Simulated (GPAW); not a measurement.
## SrCl2 (1T monolayer): G0W0 on several meshes in GPAW

How does the mesh move the gap of SrCl2 (1T monolayer)?

Main program and level: GPAW 26.7.0; LDA and many-body steps on it, plane waves.

### 1. Starting point

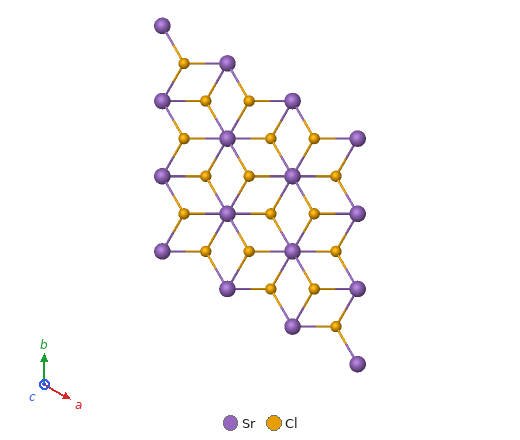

The starting structure, seen from above (strontium purple, chlorine orange). 3×3×1 cells are drawn. Some periodic images of atoms are drawn too.

The cell holds 3 atoms: 1 Sr and 2 Cl. Cell: a = 4.305 Å, b = 4.305 Å, c = 14.400 Å, α = 90.0°, β = 90.0°, γ = 120.0°. Vacuum lies along c.

As a file:

```xyz
3
Lattice="4.3053 0.0000 0.0000 -2.1527 3.7285 0.0000 0.0000 0.0000 14.4000" Properties=species:S:1:pos:R:3
Sr    0.0000    0.0000    7.2000
Cl    0.0000    2.4857    8.5755
Cl    2.1527    1.2428    5.8245
```

The structure was relaxed with LDA. The runs that relaxed it are not among those shown.

### 2. Empty states on the mesh, 6×6×1 mesh, 385 bands

This step: GPAW 26.7.0; DFT, LDA, plane waves, PAW.

The sums over transitions need many empty states on a uniform mesh; this step solves for them.

The input, run.py:

```python
import json
import numpy as np
from gpaw.mpi import world
from gpaw import GPAW

calc = GPAW('gs.gpw').fixed_density(kpts={'size': (6, 6, 1), 'gamma': True},
    parallel={'domain': 1, 'band': 1},
    txt='nscf.txt')
calc.diagonalize_full_hamiltonian(nbands=385)
calc.write('full.gpw', mode='all')
res = {}
kpts = calc.get_ibz_k_points()
res['kpts'] = kpts
res['eigenvalues'] = [calc.get_eigenvalues(kpt=k) for k in range(len(kpts))]
res['n_electrons'] = calc.get_number_of_electrons()

if world.rank == 0:
    with open('result.json', 'w') as f:
        json.dump(res, f, default=lambda x: x.tolist())
```

Started as:

```
> mpirun -n 7 gpaw python run.py
```

Numbers of over 12 decimals in the logs are rounded to 6 here.

Output:

```text
Diagonalizing LCAO Hamiltonian
Converting LCAO to pw mode
convergence criteria:
- Maximum integral of absolute [eigenst]ate change: 4e-08 eV^2 / valence electron
maximum number of iterations: 100

SCF iterations
|iter     |     time |      energy | eigst |  dens |
|iter:   1|  |             | +1.47 |       |
|iter:   2|  |             | +0.29 |       |
|iter:   3|  |             | -0.57 |       |
[...]
|iter:  38|  |             | -7.14 |       |
|iter:  39|  |             | -7.30 |       |
|iter:  40|  |             | -7.55c|       |
SCF steps: 40
  __  _  _
 | _ |_)|_||  |
 |__||  | ||/\| - 26.7.0

Input parameters:
  mode=PW(ecut=450.000000),
  convergence={'density': 1e-06, 'bands': -3},
  gpts=array([24, 24, 72]),
  kpts=MonkhorstPack(size=(6, 6, 1), gamma=True),
  maxiter=100,
  nbands=19,
  occupations=Occupations(name='fermi-dirac', width=0.001, fixmagmom=False),
  parallel={'domain': 1, 'band': 1},
  xc=XC(name='LDA')
Matrix size: 5047x5047
# Writing to full.gpw (mode='all')
  [... matrices ...]

timing:  # [seconds]
  Total: 114.162  # ━━━━━━━━━━━━━━━━━━━━━━━━━━━━━━━━━━━━━━━━━━━━━━━━━━━━━━━━━
```

Run time: 2.1 min. Hardware: 7 MPI ranks of Intel Xeon Platinum 8375C at 2.90GHz (Ice Lake), shared host; peak memory 12 GiB; 15 min of CPU time.

This step gave:

```
gap                                                           : 5.772 eV
k of the valence top                                          : 0.3333, -0.1667, 0
k of the conduction bottom                                    : 0, 0, 0
least direct gap                                              : 5.903 eV
k points computed                                             : 7
lowest point of the top converged band, above the valence top : 81.6551 eV
```

On this mesh the gap is 5.772 eV.

### 3. 6×6×1

Now the one-shot GW correction: screening in the RPA, then the self-energy of the levels asked for.

This step: G0W0 on LDA, plane waves, PAW.

The input, run.py:

```python
import json
import numpy as np
from gpaw.mpi import world
from gpaw.response.g0w0 import G0W0

gw = G0W0('full.gpw',
    filename='gw',
    kpts=[0, 2],
    bands=(10, 14),
    ecut=24,
    nbands=61,
    truncation='2D',
    integrate_gamma='sphere',
    q0_correction=True,
    frequencies={'type': 'nonlinear', 'domega0': 0.15, 'omega2': 15.0},
    eta=0.1,
    nblocksmax=True)
gw.calculate()
res = {mode: {k: v for k, v in r.items() if k != 'sigma_eskwn'}
       for mode, r in gw.all_results.items()}

if world.rank == 0:
    with open('result.json', 'w') as f:
        json.dump(res, f, default=lambda x: x.tolist())
```

Started as:

```
> mpirun -n 8 gpaw python run.py
```

Output:

```text
Using integrator: PointIntegrator
NonLinearFrequencyDescriptor(from 0.000 to 56.379 eV, 148 points)
Nonperiodic BCs:  [False False  True]
Using integrator: PointIntegrator
NonLinearFrequencyDescriptor(from 0.000 to 56.379 eV, 148 points)
Nonperiodic BCs:  [False False  True]
Applying analytical 2D correction to W:
    Evaluating Gamma point contribution to W on a 21x21x1 grid
  ___  _ _ _
 |   || | | |
 | | || | | |
 |__ ||_____|
 |___|

BZ k-points: Symmetries present (total): 12

  [... matrices ...]
36 k-points: 6 x 6 x 1 Monkhorst-Pack grid + [1/12,1/12,0.000000]
7 k-points in the irreducible part of the Brillouin zone
       k-points in crystal coordinates                weights
   0:     0.00000000    0.00000000    0.00000000          1/36
   1:     0.16666667    0.00000000    0.00000000          6/36
   2:     0.33333333   -0.16666667    0.00000000          6/36
   3:     0.33333333    0.00000000    0.00000000          6/36
   4:     0.33333333    0.33333333    0.00000000          2/36
   5:     0.50000000    0.33333333    0.00000000         12/36
   6:     0.50000000    0.50000000    0.00000000          3/36

Distributing spins, k-points and bands (1 x 2 x 4) over 1 process
Number of blocks: 8

Quasi particle states:
k-points (IBZ indices): [0, 2]
Band range: (10, 14)
  [... matrices ...]
Computational parameters:
Plane wave cut-off: 24 eV
Number of bands: 61
Coulomb cutoff: 2D
Broadening: 0.1 eV

fxc modes: GW
Kernel: RPA
Using full-frequency real axis integration
Summing all q:

Calculating screened Coulomb potential
2D Coulomb truncation
NonLinearFrequencyDescriptor(from 0.000 to 56.379 eV, 148 points)
Removing empty qpoint cache files...

Calculating chi0 body with:
    Ground state adapter containing:
    Number of spins: 1
    Number of kpoints: 36
    Number of irreducible kpoints: 7
    Number of completely occupied states: 12
    Number of partially occupied states: 12
    Occupied states memory: 7.59375 M / cpu

    Linear response parametrization:
    q_c: [1.3877787807814457e-17, 1.3877787807814457e-17, 0.0]
    Number of frequency points: 148
    Planewave cutoff: 24.0
    Number of bands: 61
    Number of planewaves: 65
    Broadening (eta): 0.1
    comm.size: 8
    kncomm.size: 1
    blockcomm.size: 8

    Memory estimate of potentially large arrays:
        chi0_wGG: 1.192665 M / cpu
Integrating chi0 body.

Symmetries of q_c:
    Direct symmetries (Uq -> q): 12
    Indirect symmetries (TUq -> q): 0
In total 12 allowed symmetries.

  [... matrices ...]
7 groups of equivalent kpoints. 80.555556% reduction.

Integral kind: spectral function
Integrating chi0 head and wings.

Symmetries of q_c:
    Direct symmetries (Uq -> q): 12
    Indirect symmetries (TUq -> q): 0
In total 12 allowed symmetries.

  [... matrices ...]
7 groups of equivalent kpoints. 80.555556% reduction.

Integral kind: spectral function wings

Calculating chi0 body with:
    Ground state adapter containing:
    Number of spins: 1
    Number of kpoints: 36
    Number of irreducible kpoints: 7
    Number of completely occupied states: 12
    Number of partially occupied states: 12
[... the further q-points ...]

Results:
f:      Occupation numbers
eps:     KS-eigenvalues [eV]
vxc:     KS vxc [eV]
exx:     Exact exchange [eV]
sigma:   Self-energies [eV]
dsigma:  Self-energy derivatives
Z:       Renormalization factors
qp:      QP-energies [eV]

k-point 0 (0): (0.000, 0.000, 0.000)                GW
band       f     eps     vxc     exx   sigma  dsigma       Z      qp
                                                                   GW
  10   1.000  -5.024 -16.863 -21.024   2.323  -0.202   0.832  -6.554
  11   1.000  -5.024 -16.863 -21.024   2.322  -0.202   0.832  -6.554
  12   0.000   0.879  -8.142  -4.005  -2.090  -0.126   0.888   2.697
  13   0.000   1.945 -11.820  -6.124  -2.286  -0.157   0.864   4.891

k-point 1 (2): (0.333, -0.167, 0.000)                GW
band       f     eps     vxc     exx   sigma  dsigma       Z      qp
                                                                   GW
  10   1.000  -5.300 -16.438 -20.639   2.311  -0.209   0.827  -6.864
  11   1.000  -4.893 -16.623 -20.840   2.319  -0.206   0.829  -6.466
  12   0.000   1.623 -11.435  -6.146  -2.162  -0.157   0.865   4.326
  13   0.000   1.948 -10.153  -5.120  -2.181  -0.149   0.870   4.430
```

Run time: 69 s. Hardware: 8 MPI ranks; peak memory 2.9 GiB.

Numbers from this step:

| Property | Result |
| --- | --- |
| G0W0 gap on the points computed | 9.163 eV |
| least direct G0W0 gap on the computed points | 9.251 eV |
| Z at the valence top | 0.8291 |
| Z at the conduction bottom | 0.8880 |
| starting gap on the mesh | 5.772 eV |
| k of the valence top | 0.3333, -0.1667, 0 |
| k of the conduction bottom | 0, 0, 0 |

The gap on the mesh goes from 5.77 eV to 9.16 eV, a correction of +3.39 eV.

### 4. Empty states on the mesh, 9×9×1 mesh, 71 bands

This step: DFT, LDA, plane waves, PAW.

The input, run.py:

```python
import json
import numpy as np
from gpaw.mpi import world
from gpaw import GPAW

calc = GPAW('gs.gpw').fixed_density(kpts={'size': (9, 9, 1), 'gamma': True},
    nbands=82,
    convergence={'bands': 71},
    txt='nscf.txt')
calc.write('full.gpw', mode='all')
res = {}
kpts = calc.get_ibz_k_points()
res['kpts'] = kpts
res['eigenvalues'] = [calc.get_eigenvalues(kpt=k) for k in range(len(kpts))]
res['n_electrons'] = calc.get_number_of_electrons()

if world.rank == 0:
    with open('result.json', 'w') as f:
        json.dump(res, f, default=lambda x: x.tolist())
```

Started as:

```
> mpirun -n 8 gpaw python run.py
```

Output:

```text
Diagonalizing LCAO Hamiltonian
Converting LCAO to pw mode
convergence criteria:
- Maximum integral of absolute [eigenst]ate change: 4e-08 eV^2 / valence electron
maximum number of iterations: 100

SCF iterations
|iter     |     time |      energy | eigst |  dens |
|iter:   1|  |             | +3.80 |       |
|iter:   2|  |             | +2.46 |       |
|iter:   3|  |             | +1.41 |       |
[...]
|iter:  13|  |             | -6.78 |       |
|iter:  14|  |             | -7.22 |       |
|iter:  15|  |             | -7.64c|       |
SCF steps: 15
  __  _  _
 | _ |_)|_||  |
 |__||  | ||/\| - 26.7.0

Input parameters:
  mode=PW(ecut=450.000000),
  convergence={'bands': 71},
  gpts=array([24, 24, 72]),
  kpts=MonkhorstPack(size=(9, 9, 1), gamma=True),
  maxiter=100,
  nbands=82,
  occupations=Occupations(name='fermi-dirac', width=0.001, fixmagmom=False),
  parallel={},
  xc=XC(name='LDA')
# Writing to full.gpw (mode='all')
  [... matrices ...]

timing:  # [seconds]
  Total: 0.279  # ━━━━━━━━━━━━━━━━━━━━━━━━━━━━━━━━━━━━━━━━━━━━━━━━━━━━━━━━━━━
```

The job ended after 44 s (8 MPI ranks; peak memory 1.6 GiB).

Numbers from this step:

```
gap                                                           : 5.770 eV
k of the valence top                                          : 0.2222, 0, 0
k of the conduction bottom                                    : 0, 0, 0
least direct gap                                              : 5.903 eV
k points computed                                             : 12
lowest point of the top converged band, above the valence top : 25.25 eV
```

On this mesh the gap is 5.770 eV.

### 5. 9×9×1

This step: G0W0 on LDA, plane waves, PAW.

The input, run.py:

```python
import json
import numpy as np
from gpaw.mpi import world
from gpaw.response.g0w0 import G0W0

gw = G0W0('full.gpw',
    filename='gw',
    kpts=[0, 3],
    bands=(10, 14),
    ecut=24,
    nbands=61,
    truncation='2D',
    integrate_gamma='sphere',
    q0_correction=True,
    frequencies={'type': 'nonlinear', 'domega0': 0.15, 'omega2': 15.0},
    eta=0.1,
    nblocksmax=True)
gw.calculate()
res = {mode: {k: v for k, v in r.items() if k != 'sigma_eskwn'}
       for mode, r in gw.all_results.items()}

if world.rank == 0:
    with open('result.json', 'w') as f:
        json.dump(res, f, default=lambda x: x.tolist())
```

Started as:

```
> mpirun -n 8 gpaw python run.py
```

Output:

```text
Using integrator: PointIntegrator
NonLinearFrequencyDescriptor(from 0.000 to 56.379 eV, 148 points)
Nonperiodic BCs:  [False False  True]
Using integrator: PointIntegrator
NonLinearFrequencyDescriptor(from 0.000 to 56.379 eV, 148 points)
Nonperiodic BCs:  [False False  True]
Applying analytical 2D correction to W:
    Evaluating Gamma point contribution to W on a 15x15x1 grid
  ___  _ _ _
 |   || | | |
 | | || | | |
 |__ ||_____|
 |___|

BZ k-points: Symmetries present (total): 12

  [... matrices ...]
81 k-points: 9 x 9 x 1 Monkhorst-Pack grid
12 k-points in the irreducible part of the Brillouin zone
       k-points in crystal coordinates                weights
   0:     0.00000000    0.00000000    0.00000000          1/81
   1:     0.11111111    0.00000000    0.00000000          6/81
   2:     0.22222222   -0.11111111    0.00000000          6/81
[...]
9:     0.44444444    0.00000000    0.00000000          6/81
          ...
  11:     0.44444444    0.44444444    0.00000000          6/81

Distributing spins, k-points and bands (1 x 2 x 4) over 1 process
Number of blocks: 8

Quasi particle states:
k-points (IBZ indices): [0, 3]
Band range: (10, 14)
  [... matrices ...]
Computational parameters:
Plane wave cut-off: 24 eV
Number of bands: 61
Coulomb cutoff: 2D
Broadening: 0.1 eV

fxc modes: GW
Kernel: RPA
Using full-frequency real axis integration
Summing all q:

Calculating screened Coulomb potential
2D Coulomb truncation
NonLinearFrequencyDescriptor(from 0.000 to 56.379 eV, 148 points)
Removing empty qpoint cache files...

Calculating chi0 body with:
    Ground state adapter containing:
    Number of spins: 1
    Number of kpoints: 81
    Number of irreducible kpoints: 12
    Number of completely occupied states: 12
[...]
q_c: [0.0, 0.0, 0.0]
    Number of frequency points: 148
    Planewave cutoff: 24.0
    Number of bands: 61
    Number of planewaves: 65
    Broadening (eta): 0.1
    comm.size: 8
    kncomm.size: 1
    blockcomm.size: 8

    Memory estimate of potentially large arrays:
        chi0_wGG: 1.192665 M / cpu
Integrating chi0 body.

Symmetries of q_c:
    Direct symmetries (Uq -> q): 12
    Indirect symmetries (TUq -> q): 0
In total 12 allowed symmetries.

  [... matrices ...]
12 groups of equivalent kpoints. 85.185185% reduction.

Integral kind: spectral function
Integrating chi0 head and wings.

Symmetries of q_c:
    Direct symmetries (Uq -> q): 12
    Indirect symmetries (TUq -> q): 0
In total 12 allowed symmetries.

  [... matrices ...]
12 groups of equivalent kpoints. 85.185185% reduction.

Integral kind: spectral function wings

Calculating chi0 body with:
    Ground state adapter containing:
    Number of spins: 1
    Number of kpoints: 81
    Number of irreducible kpoints: 12
    Number of completely occupied states: 12
    Number of partially occupied states: 12
    Occupied states memory: 7.59375 M / cpu

[... the further q-points ...]

Results:
f:      Occupation numbers
eps:     KS-eigenvalues [eV]
vxc:     KS vxc [eV]
exx:     Exact exchange [eV]
sigma:   Self-energies [eV]
dsigma:  Self-energy derivatives
Z:       Renormalization factors
qp:      QP-energies [eV]

k-point 0 (0): (0.000, 0.000, 0.000)                GW
band       f     eps     vxc     exx   sigma  dsigma       Z      qp
                                                                   GW
  10   1.000  -5.024 -16.863 -21.024   2.329  -0.206   0.829  -6.543
  11   1.000  -5.024 -16.863 -21.024   2.329  -0.206   0.829  -6.543
  12   0.000   0.879  -8.142  -4.006  -2.090  -0.126   0.888   2.697
[...]
k-point 1 (3): (0.222, 0.000, 0.000)                GW
band       f     eps     vxc     exx   sigma  dsigma       Z      qp
                                                                   GW
[...]
12   0.000   1.366 -10.336  -5.297  -2.175  -0.145   0.873   3.867
  13   0.000   1.980  -9.480  -5.042  -2.013  -0.140   0.878   4.108
```

The job ended after 2.6 min (8 MPI ranks; peak memory 3.5 GiB; 19 min of CPU time).

This step gave:

```yaml
g0w0_gap_on_the_points_computed: 9.165 eV
least_direct_g0w0_gap_on_the_computed_points: 9.240 eV
z_at_the_valence_top: 0.8296
z_at_the_conduction_bottom: 0.8883
starting_gap_on_the_mesh: 5.770 eV
k_of_the_valence_top: 0.2222, 0, 0
k_of_the_conduction_bottom: 0, 0, 0
```

Against G0W0 in GPAW (6×6×1 mesh, 61 bands, screening to 24 eV, full frequency, Hilbert transform), the gap moves by +0.001 eV.

### 6. Side by side

Times are wall times on 8 MPI ranks of Intel Xeon Platinum 8375C at 2.90GHz (Ice Lake), shared host, good to a factor of about two.

```csv
run,mesh,bands,screening cutoff (eV),DFT gap (eV),gap on the mesh (eV),direct (eV),time
6×6×1,6×6×1,61,24,5.772,9.163,9.251,69 s
9×9×1,9×9×1,61,24,5.770,9.165,9.240,2.6 min
```

### 7. What came out

| Quantity | Value |
| --- | --- |
| 6×6×1 | 9.163 eV |
| 9×9×1 | 9.165 eV |
| known limits | not at the basis limit; no spin-orbit coupling |

In words: 9×9×1: +0.001 eV against 6×6×1. Bands and cutoff are finite, so the gap is not at the basis limit. The miss can reach some tenths of an eV and take either sign; the mesh is an error of its own. These stock PAW sets were not made for GW. In the G0W0 runs levels were corrected at 2 k points alone, so a gap called «on the mesh» is the least over those, and an edge elsewhere would be missed. Mesh or cutoff lie under what a gap needs, so these runs test behaviour and cost; their gaps are not to be quoted. The many-body steps are scalar-relativistic: spin-orbit coupling is not in them.

[Paths, hosts, dates, memory and timing lines, banners, echoed tables and standing remarks are left out of the program output.]

[Logs are printed without paths, hosts, clocks, repeated set-up lines and the standing remarks that a program may print on its own settings, such as how far it seeks lower states.]

[Runs of the session that timed out or met a known fault of the program may be left out.]

[Hosts, paths, dates, database ids (printed as entryN), source tags and the programs' standing remarks are cut or masked in the printed files.]
